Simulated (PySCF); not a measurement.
# Interaction-energy calculation, with input and output: CAlClOS

CAlClOS, SMILES [Al][Cl].O=C=S, computed with wB97M-D3(BJ)/def2-TZVPD interaction energy, counterpoise and uncorrected, gas phase (PySCF 2.14.0).

The geometry comes from this level: PBE0-D3(BJ)/def2-SVPD.

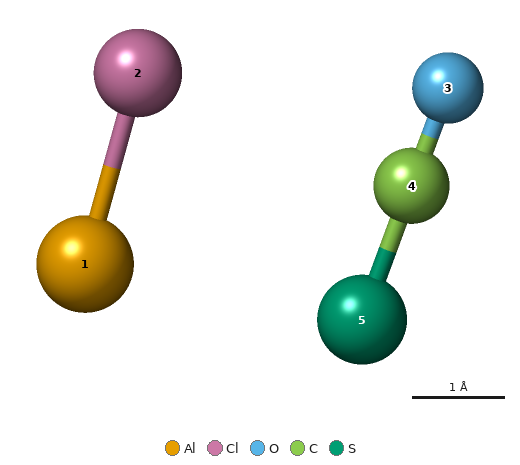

*The structure (ball-and-stick view, seen at a tilt; atoms are numbered from 1 in the order of the input). Sticks mark near contacts.*

Bond lengths as drawn: Al–Cl 2.19 Å, C–O 1.15 Å and C–S 1.57 Å.

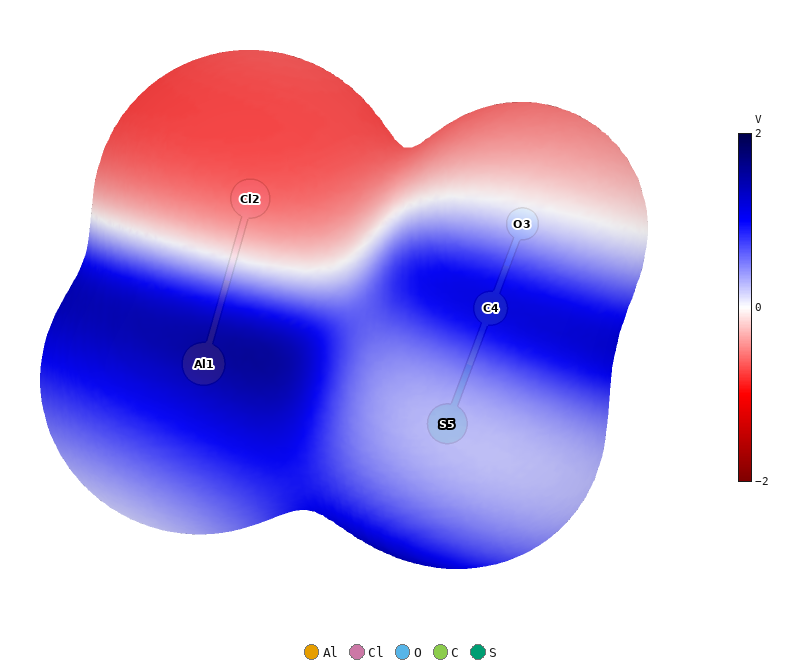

*The electrostatic potential painted on the density surface at 0.002 e/bohr³, seen at a tilt; red is negative and blue positive.*

Its dipole moment is 2.45 D.

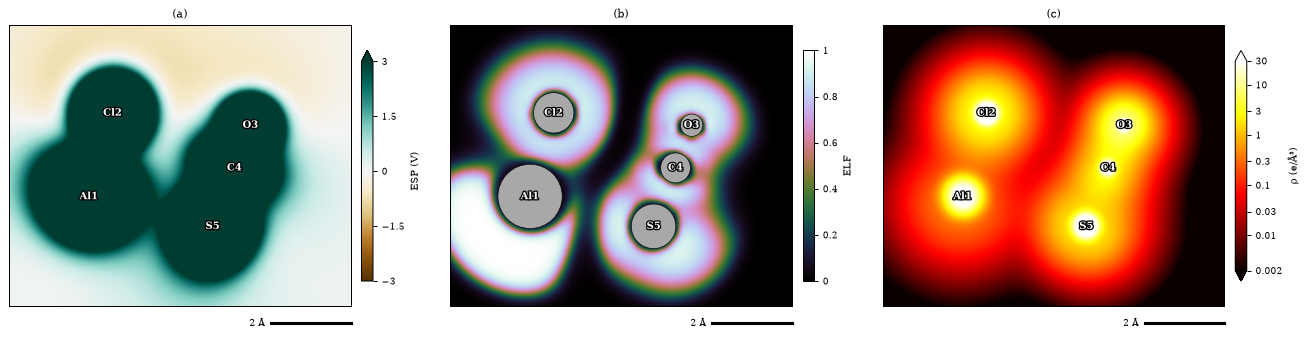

*(a) molecular electrostatic potential; (b) electron localisation function; (c) electron density on the molecular plane. Grey discs, where drawn, cover atomic cores.*

Atoms in the plane: Al, Cl, O, C and S. Al1···S5 (3.20 Å): ρ is about 0.1 e/Å³ halfway; the ELF is only about 0.20 between them. Al–Cl (2.19 Å): ρ is about 0.62 e/Å³ halfway; the ELF peaks at about 0.85 in the valence shell of Cl, 0.8 Å from its nucleus, and is about 0.75 at the midpoint.

The input that produced these results follows, with the program's output.

## The input
```
{"job": {"kind": "inter", "xc": "wB97M-D3(BJ)", "basis": "def2-TZVPD", "pairs": false}, "charge": 0, "multiplicity": 1, "parts": [{"atoms": "0-1", "charge": 0, "multiplicity": 1}, {"atoms": "2-4", "charge": 0, "multiplicity": 1}]}
Al     0.177513     1.188161    -0.129202
Cl    -0.508913    -0.716449     0.706843
O     -3.963031    -0.397319     0.290786
C     -3.508443     0.569483    -0.138514
S     -2.891089     1.893389    -0.726213
```

The first line tells a small driver script what to run in PySCF; the rest is the geometry in Å.

Command:
```bash
OMP_NUM_THREADS=1 python <driver script> task.json out
```

## What the program printed
```
part 1, own basis, geometry of the cluster
coarse grid: 12672 points
cycle   1  E = -702.7630044141  dE = -7.144e-02  |g| = 3.027e-01  |ddm| = 8.605e-01
cycle   2  E = -702.7825696928  dE = -1.957e-02  |g| = 2.690e-01  |ddm| = 6.084e-01
cycle   3  E = -702.7985771612  dE = -1.601e-02  |g| = 2.041e-02  |ddm| = 2.236e-01
cycle   4  E = -702.7987180311  dE = -1.409e-04  |g| = 4.562e-03  |ddm| = 4.113e-02
cycle   5  E = -702.7987358326  dE = -1.780e-05  |g| = 1.257e-03  |ddm| = 2.278e-02
cycle   6  E = -702.7987366123  dE = -7.797e-07  |g| = 3.209e-04  |ddm| = 4.656e-03
final grid: 23640 points
cycle   7  E = -702.7987133735  dE = -7.636e-08  |g| = 1.320e-04  |ddm| = 1.159e-03
cycle   8  E = -702.7987133839  dE = -1.041e-08  |g| = 6.664e-05  |ddm| = 3.914e-04
cycle   9  E = -702.7987133856  dE = -1.691e-09  |g| = 2.092e-05  |ddm| = 1.059e-04
cycle  10  E = -702.7987133862  dE = -6.157e-10  |g| = 7.418e-06  |ddm| = 1.088e-04
converged SCF energy = -702.7987133862

part 2, own basis, geometry of the cluster
coarse grid: 16680 points
[... 42 cycles left out ...]
cycle   1  E = -702.7988263891  dE = -1.138e-04  |g| = 1.642e-03  |ddm| = 2.327e-01
cycle   2  E = -702.7988282080  dE = -1.819e-06  |g| = 2.929e-04  |ddm| = 3.599e-02
cycle   3  E = -702.7988282855  dE = -7.751e-08  |g| = 7.509e-05  |ddm| = 7.340e-03
cycle   4  E = -702.7988282872  dE = -1.693e-09  |g| = 2.360e-05  |ddm| = 4.409e-04
cycle   5  E = -702.7988282874  dE = -2.466e-10  |g| = 6.818e-06  |ddm| = 1.356e-04
converged SCF energy = -702.7988282874

part 2 in the basis of the cluster
final grid: 57800 points
cycle   1  E = -511.6778219284  dE = -5.200e-05  |g| = 1.109e-03  |ddm| = 8.176e-02
cycle   2  E = -511.6778225326  dE = -6.043e-07  |g| = 1.654e-04  |ddm| = 1.136e-02
cycle   3  E = -511.6778225496  dE = -1.698e-08  |g| = 5.071e-05  |ddm| = 2.245e-03
cycle   4  E = -511.6778225500  dE = -4.135e-10  |g| = 3.309e-05  |ddm| = 1.291e-04
cycle   5  E = -511.6778225502  dE = -2.148e-10  |g| = 6.661e-06  |ddm| = 7.435e-05
converged SCF energy = -511.6778225502

Interaction energy (kcal/mol)
  counterpoise       -2.249
  uncorrected        -2.354
  dispersion part    -2.023
  deformation         0.141
  binding            -2.107

Decomposition of the uncorrected value (kcal/mol)
  electrostatic      -8.150
  Pauli              12.762
  orbital            -4.944
  dispersion         -2.023

Charge of each part in the cluster: -0.039 0.039
```

## Key numbers

```csv
quantity,value
outcome,converged
total energy,−1214.483698 hartree
"interaction energy, counterpoise-corrected",−2.25 kcal/mol
HOMO,−8.79 eV
LUMO,−0.06 eV
dipole moment,2.45 D
hardware,"1 CPU thread, shared host"
wall time,44 s
peak memory,0.62 GiB
```

Hardware: one thread of Arm Neoverse V1. The machine was shared with other jobs.
